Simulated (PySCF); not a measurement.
CH6OSSi: geometry relaxation (part 1 of 4)

The run: geometry relaxation of CH6OSSi. Method and program: HF/6-31G, RHF (PySCF 2.14.0).

The geometry comes from this level: PBE0-D4/def2-TZVP. Figures and captions count atoms from 1; the log counts them from 0 in places.

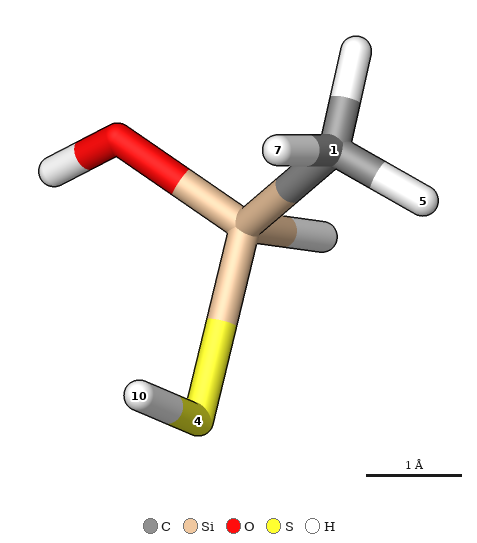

*The input geometry (stick view, seen at a tilt; atoms are numbered from 1 in the order of the input).*

Results in brief:

```csv
quantity,value
outcome,converged
total energy,−802.601209 hartree
basis functions,56
HOMO,−10.31 eV
LUMO,4.05 eV
dipole moment,1.61 D
hardware,"1 thread of Arm Neoverse V1, 24 GiB of memory available, shared host"
wall time,1.7 min
peak memory,0.14 GiB
```

The input (run.py):
```python
# C[SiH](O)S
from pyscf import gto, scf
from pyscf.geomopt.geometric_solver import kernel as optimise

system = gto.M(
    atom=[
    ('C', (-0.953400, 0.912900, -0.368400)),
    ('Si', (-0.031700, -0.579100, 0.226500)),
    ('O', (0.661100, -0.139100, 1.653400)),
    ('S', (1.417200, -1.286300, -1.182600)),
    ('H', (-1.481700, 0.692300, -1.297900)),
    ('H', (-1.681600, 1.230200, 0.382200)),
    ('H', (-0.267500, 1.743800, -0.548700)),
    ('H', (-0.914800, -1.764500, 0.386800)),
    ('H', (1.285100, -0.756400, 2.039200)),
    ('H', (2.050600, -0.105000, -1.287800)),
],
    max_memory=1860,
    basis='6-31g',
    verbose=3,
)

mf = scf.RHF(system)
mf.conv_tol = 1e-10
converged, mol_eq = optimise(mf, maxsteps=60, convergence_set='GAU_TIGHT')
print('converged:', converged)
print(mol_eq.tostring())

mf.reset(mol_eq)
system = mol_eq
mf.kernel()
if not mf.converged:
    mf = mf.newton().run(mf.mo_coeff, mf.mo_occ)
e_tot = mf.e_tot
print('E(%s) = %.9f' % ('HF', e_tot))
```

Run as:
```bash
OMP_NUM_THREADS=1 python run.py
```

What the program printed:
```
#|     Arguments passed to driver run_optimizer():      |#
convergence_set           GAU_TIGHT
customengine              <pyscf.geomopt.geometric_solver.PySCFEngine object>
maxiter                   60
----------------------------------------------------------
Custom engine selected.
Bonds will be generated from interatomic distances less than 1.20 times sum of covalent radii
30 internal coordinates being used (instead of 30 Cartesians)
Internal coordinate system (atoms numbered from 1):
Distance 1-2
Distance 1-5
Distance 1-6
Distance 1-7
Distance 2-3
Distance 2-4
Distance 2-8
Distance 3-9
Distance 4-10
Angle 2-1-5
Angle 2-1-6
Angle 2-1-7
Angle 5-1-6
Angle 5-1-7
Angle 6-1-7
Angle 1-2-3
Angle 1-2-4
Angle 1-2-8
Angle 3-2-4
Angle 3-2-8
Angle 4-2-8
Angle 2-3-9
Angle 2-4-10
Dihedral 5-1-2-3
Dihedral 5-1-2-4
Dihedral 5-1-2-8
Dihedral 6-1-2-3
Dihedral 6-1-2-4
Dihedral 6-1-2-8
Dihedral 7-1-2-3
Dihedral 7-1-2-4
Dihedral 7-1-2-8
Dihedral 1-2-3-9
Dihedral 4-2-3-9
Dihedral 8-2-3-9
Dihedral 1-2-4-10
Dihedral 3-2-4-10
Dihedral 8-2-4-10
Translation-X 1-10
Translation-Y 1-10
Translation-Z 1-10
Rotation-A 1-10
Rotation-B 1-10
Rotation-C 1-10
<class 'geometric.internal.Distance'> : 9
<class 'geometric.internal.Angle'> : 14
<class 'geometric.internal.Dihedral'> : 15
<class 'geometric.internal.TranslationX'> : 1
<class 'geometric.internal.TranslationY'> : 1
<class 'geometric.internal.TranslationZ'> : 1
<class 'geometric.internal.RotationA'> : 1
<class 'geometric.internal.RotationB'> : 1
<class 'geometric.internal.RotationC'> : 1
> ===== Optimization Info: ====
> Job type: Energy minimization
> Maximum number of optimization cycles: 60
> Initial / maximum trust radius (Angstrom): 0.100 / 0.300
> Convergence Criteria:
> Will converge when all 5 criteria are reached:
>  |Delta-E| < 1.00e-06
>  RMS-Grad  < 1.00e-05
>  Max-Grad  < 1.50e-05
>  RMS-Disp  < 4.00e-05
>  Max-Disp  < 6.00e-05
> === End Optimization Info ===

Geometry optimization cycle 1
Cartesian coordinates (Angstrom)
 Atom        New coordinates             dX        dY        dZ
   C  -0.953400   0.912900  -0.368400    0.000000  0.000000  0.000000
  Si  -0.031700  -0.579100   0.226500    0.000000  0.000000  0.000000
   O   0.661100  -0.139100   1.653400    0.000000  0.000000  0.000000
   S   1.417200  -1.286300  -1.182600    0.000000  0.000000  0.000000
   H  -1.481700   0.692300  -1.297900    0.000000  0.000000  0.000000
   H  -1.681600   1.230200   0.382200    0.000000  0.000000  0.000000
   H  -0.267500   1.743800  -0.548700    0.000000  0.000000  0.000000
   H  -0.914800  -1.764500   0.386800    0.000000  0.000000  0.000000
   H   1.285100  -0.756400   2.039200    0.000000  0.000000  0.000000
   H   2.050600  -0.105000  -1.287800    0.000000  0.000000  0.000000

WARN: Mole.unit (angstrom) is changed to Bohr

converged SCF energy = -802.590066733012
--------------- RHF_Scanner gradients ---------------
         x                y                z
0 C     0.0084303659    -0.0139765931     0.0089683325
1 Si     0.0490459924     0.0109797776     0.0176415944
2 O    -0.0327401706     0.0110387608    -0.0344136083
3 S    -0.0180905920     0.0064607640     0.0150970936
4 H    -0.0019456585    -0.0029712537    -0.0049119043
5 H    -0.0047070945     0.0014466648     0.0045478502
6 H     0.0050666248     0.0032775896    -0.0011974609
7 H     0.0001959971     0.0005344928    -0.0019029084
8 H     0.0033359373    -0.0146869714    -0.0101611312
9 H    -0.0085914021    -0.0021032314     0.0063321423
----------------------------------------------
cycle 1: E = -802.590066733  dE = -802.59  norm(grad) = 0.0820428
Step    0 : Gradient = 2.594e-02/5.327e-02 (rms/max) Energy = -802.5900667330
Hessian Eigenvalues: 2.30000e-02 2.30000e-02 2.30000e-02 ... 3.46208e-01 4.32469e-01 5.57346e-01

Geometry optimization cycle 2
Cartesian coordinates (Angstrom)
 Atom        New coordinates             dX        dY        dZ
   C  -0.992324   0.934204  -0.371485   -0.038924  0.021304 -0.003085
  Si  -0.064103  -0.600804   0.219857   -0.032403 -0.021704 -0.006643
   O   0.675163  -0.187369   1.705001    0.014063 -0.048269  0.051601
   S   1.460478  -1.287109  -1.241631    0.043278 -0.000809 -0.059031
   H  -1.523150   0.748494  -1.296928   -0.041450  0.056194  0.000972
   H  -1.711219   1.239723   0.378116   -0.029619  0.009523 -0.004084
   H  -0.317472   1.766534  -0.531440   -0.049972  0.022734  0.017260
   H  -0.945055  -1.791166   0.376207   -0.030255 -0.026666 -0.010593
   H   1.297052  -0.704742   2.206181    0.011952  0.051658  0.166981
   H   2.203931  -0.168964  -1.441179    0.153331 -0.063964 -0.153379
converged SCF energy = -802.600746031372
--------------- RHF_Scanner gradients ---------------
         x                y                z
0 C    -0.0002603387    -0.0023875867     0.0002404267
1 Si     0.0044948950    -0.0043994449    -0.0057756854
2 O    -0.0021368487     0.0056810520     0.0022885615
3 S    -0.0044345965     0.0013826083     0.0039516492
4 H    -0.0005132585     0.0017794572     0.0001232580
5 H     0.0005177203     0.0004085492    -0.0013193209
6 H    -0.0010317571     0.0007040779    -0.0004753761
7 H    -0.0023034410    -0.0003480764     0.0005959528
8 H     0.0036518993    -0.0042182343     0.0014110963
9 H     0.0020157258     0.0013975976    -0.0010405620
----------------------------------------------
cycle 2: E = -802.600746031  dE = -0.0106793  norm(grad) = 0.0145404
Step    1 : Displace = 1.034e-01/2.261e-01 (rms/max) Trust = 1.000e-01 (=) Grad = 4.598e-03/8.539e-03 (rms/max) E (change) = -802.6007460314 (-1.068e-02) Quality = 0.960
Hessian Eigenvalues: 2.29779e-02 2.30000e-02 2.30006e-02 ... 3.46428e-01 4.54368e-01 5.57028e-01

Geometry optimization cycle 3
Cartesian coordinates (Angstrom)
 Atom        New coordinates             dX        dY        dZ
   C  -0.990768   0.938578  -0.367319    0.001557  0.004375  0.004165
  Si  -0.068557  -0.599814   0.216162   -0.004454  0.000990 -0.003695
   O   0.668156  -0.187030   1.698566   -0.007006  0.000339 -0.006435
   S   1.461825  -1.296625  -1.253281    0.001347 -0.009515 -0.011651
   H  -1.515761   0.745554  -1.294627    0.007390 -0.002939  0.002301
   H  -1.710413   1.238766   0.385892    0.000806 -0.000957  0.007775
   H  -0.307350   1.764869  -0.520942    0.010121 -0.001665  0.010498
   H  -0.931105  -1.797856   0.367541    0.013949 -0.006690 -0.008666
   H   1.285780  -0.684120   2.215181   -0.011273  0.020622  0.008999
   H   2.191494  -0.173523  -1.444471   -0.012438 -0.004559 -0.003293
converged SCF energy = -802.601094228226
--------------- RHF_Scanner gradients ---------------
         x                y                z
0 C    -0.0000053404    -0.0005293688    -0.0000032103
1 Si     0.0002682516    -0.0021069820    -0.0045288208
2 O     0.0009195162     0.0018831247     0.0039656817
3 S    -0.0008722091     0.0008603907     0.0011917640
4 H    -0.0000243868    -0.0000040027     0.0000269554
5 H    -0.0001675562     0.0001713057     0.0001157951
6 H    -0.0000840112     0.0002551664    -0.0001306139
7 H    -0.0002970105     0.0005174435     0.0002186326
8 H     0.0002506859    -0.0008129783    -0.0008031938
9 H     0.0000120604    -0.0002340993    -0.0000529900
----------------------------------------------
cycle 3: E = -802.601094228  dE = -0.000348197  norm(grad) = 0.00709459
Step    2 : Displace = 1.368e-02/2.505e-02 (rms/max) Trust = 1.414e-01 (+) Grad = 2.244e-03/5.002e-03 (rms/max) E (change) = -802.6010942282 (-3.482e-04) Quality = 1.280
Hessian Eigenvalues: 2.26757e-02 2.30001e-02 2.30018e-02 ... 3.49225e-01 4.25159e-01 5.78305e-01

Geometry optimization cycle 4
Cartesian coordinates (Angstrom)
 Atom        New coordinates             dX        dY        dZ
   C  -0.988845   0.939568  -0.364922    0.001923  0.000989  0.002398
  Si  -0.071641  -0.602274   0.216628   -0.003084 -0.002460  0.000466
   O   0.663344  -0.187755   1.692565   -0.004812 -0.000725 -0.006001
   S   1.461353  -1.300666  -1.261042   -0.000472 -0.004042 -0.007760
   H  -1.511355   0.749377  -1.294152    0.004405  0.003823  0.000475
   H  -1.708454   1.238377   0.388337    0.001959 -0.000389  0.002446
   H  -0.299992   1.761730  -0.513145    0.007358 -0.003139  0.007796
   H  -0.924725  -1.807750   0.364199    0.006380 -0.009894 -0.003342
   H   1.278512  -0.668098   2.225685   -0.007267  0.016022  0.010505
   H   2.185103  -0.173708  -1.451454   -0.006391 -0.000185 -0.006982
converged SCF energy = -802.601180700358
--------------- RHF_Scanner gradients ---------------
         x                y                z
0 C     0.0000950428     0.0005972857     0.0001676831
1 Si    -0.0007722420    -0.0003825485    -0.0015734433
2 O     0.0004701889     0.0005954296     0.0018693510
3 S     0.0003649080    -0.0000127752    -0.0000793694
4 H     0.0000528044    -0.0003655090     0.0000105625
5 H     0.0000226064    -0.0001174984     0.0001173600
6 H    -0.0000334547    -0.0000879662    -0.0000180636
7 H     0.0001182267     0.0000973489     0.0000467458
8 H    -0.0000975260    -0.0001044768    -0.0006645027
9 H    -0.0002205545    -0.0002192900     0.0001236765
----------------------------------------------
cycle 4: E = -802.6011807  dE = -8.64721e-05  norm(grad) = 0.0029318
Step    3 : Displace = 9.954e-03/2.047e-02 (rms/max) Trust = 2.000e-01 (+) Grad = 9.271e-04/2.017e-03 (rms/max) E (change) = -802.6011807004 (-8.647e-05) Quality = 1.244
Hessian Eigenvalues: 2.13338e-02 2.30003e-02 2.30018e-02 ... 3.49110e-01 3.91902e-01 5.78748e-01

Geometry optimization cycle 5
Cartesian coordinates (Angstrom)
 Atom        New coordinates             dX        dY        dZ
   C  -0.987662   0.938274  -0.364397    0.001183 -0.001293  0.000525
  Si  -0.071735  -0.604238   0.217924   -0.000095 -0.001964  0.001296
   O   0.662586  -0.189189   1.690384   -0.000758 -0.001434 -0.002181
   S   1.459752  -1.300398  -1.264682   -0.001601  0.000269 -0.003640
   H  -1.509165   0.752273  -1.294965    0.002191  0.002895 -0.000813
   H  -1.707860   1.238234   0.387857    0.000595 -0.000143 -0.000481
   H  -0.296345   1.759012  -0.509777    0.003648 -0.002717  0.003368
   H  -0.923108  -1.811329   0.363822    0.001616 -0.003579 -0.000376
   H   1.274941  -0.661670   2.233508   -0.003571  0.006428  0.007823
   H   2.181895  -0.172170  -1.456973   -0.003208  0.001538 -0.005520
converged SCF energy = -802.601197953076
--------------- RHF_Scanner gradients ---------------
         x                y                z
0 C     0.0000897031     0.0003673005     0.0000361933
1 Si    -0.0005144087     0.0000863613    -0.0000199336
2 O    -0.0000787865     0.0001508216     0.0004442341
3 S     0.0003981705    -0.0002263232    -0.0002779293
4 H    -0.0000282190    -0.0001334963     0.0000075193
5 H     0.0000111838    -0.0000801082     0.0000741965
6 H     0.0000080526    -0.0001105289    -0.0000169044
7 H     0.0001189270     0.0000073964    -0.0000461159
8 H     0.0000702312    -0.0000210869    -0.0002642115
9 H    -0.0000748539    -0.0000403363     0.0000629516
----------------------------------------------
cycle 5: E = -802.601197953  dE = -1.72527e-05  norm(grad) = 0.00103732
Step    4 : Displace = 5.026e-03/1.080e-02 (rms/max) Trust = 2.828e-01 (+) Grad = 3.280e-04/5.357e-04 (rms/max) E (change) = -802.6011979531 (-1.725e-05) Quality = 1.273
Hessian Eigenvalues: 1.75255e-02 2.30003e-02 2.30059e-02 ... 3.49037e-01 3.96137e-01 5.76547e-01

Geometry optimization cycle 6
Cartesian coordinates (Angstrom)
 Atom        New coordinates             dX        dY        dZ
   C  -0.986734   0.937211  -0.364384    0.000927 -0.001064  0.000014
  Si  -0.070869  -0.605121   0.218609    0.000867 -0.000882  0.000685
   O   0.663418  -0.190200   1.689846    0.000832 -0.001011 -0.000537
   S   1.458078  -1.299190  -1.266425   -0.001674  0.001208 -0.001743
   H  -1.507102   0.752841  -1.295836    0.002062  0.000568 -0.000871
   H  -1.707798   1.237924   0.386727    0.000062 -0.000310 -0.001130
   H  -0.295034   1.758090  -0.508388    0.001310 -0.000922  0.001389
   H  -0.922931  -1.812004   0.364560    0.000178 -0.000675  0.000737
   H   1.272730  -0.660122   2.238510   -0.002211  0.001548  0.005002
   H   2.179542  -0.170630  -1.460519   -0.002353  0.001540 -0.003546
converged SCF energy = -802.601202302199
--------------- RHF_Scanner gradients ---------------
         x                y                z
0 C     0.0000260421     0.0000304452    -0.0000469621
1 Si    -0.0001443334     0.0001450388     0.0003139262
2 O    -0.0002310376    -0.0000481244    -0.0000409861
3 S     0.0001780006    -0.0001294398    -0.0001460404
4 H    -0.0000432986     0.0000168457     0.0000283295
5 H     0.0000239490    -0.0000016400     0.0000258727
6 H     0.0000213509    -0.0000337346    -0.0000223489
7 H     0.0000244591    -0.0000247477    -0.0000548613
8 H     0.0001337878     0.0000260120    -0.0000656586
9 H     0.0000110800     0.0000193447     0.0000087291
----------------------------------------------
cycle 6: E = -802.601202302  dE = -4.34912e-06  norm(grad) = 0.000552585
Step    5 : Displace = 2.798e-03/5.753e-03 (rms/max) Trust = 3.000e-01 (+) Grad = 1.747e-04/3.747e-04 (rms/max) E (change) = -802.6012023022 (-4.349e-06) Quality = 1.313
Hessian Eigenvalues: 1.14757e-02 2.29984e-02 2.30086e-02 ... 3.49093e-01 4.06834e-01 5.81157e-01

Geometry optimization cycle 7
Cartesian coordinates (Angstrom)
 Atom        New coordinates             dX        dY        dZ
   C  -0.986082   0.936763  -0.364416    0.000653 -0.000448 -0.000032
  Si  -0.069845  -0.605257   0.218830    0.001024 -0.000136  0.000221
   O   0.664699  -0.190534   1.689729    0.001281 -0.000334 -0.000117
   S   1.456850  -1.298407  -1.267440   -0.001228  0.000783 -0.001014
   H  -1.505134   0.752506  -1.296623    0.001969 -0.000335 -0.000788
   H  -1.708255   1.237284   0.385697   -0.000457 -0.000641 -0.001030
   H  -0.294819   1.758267  -0.507460    0.000215  0.000177  0.000928
   H  -0.922698  -1.811569   0.365625    0.000233  0.000435  0.001066
   H   1.270840  -0.660532   2.241744   -0.001890 -0.000411  0.003234
   H   2.177743  -0.169720  -1.462987   -0.001799  0.000910 -0.002468
converged SCF energy = -802.601203995126
```
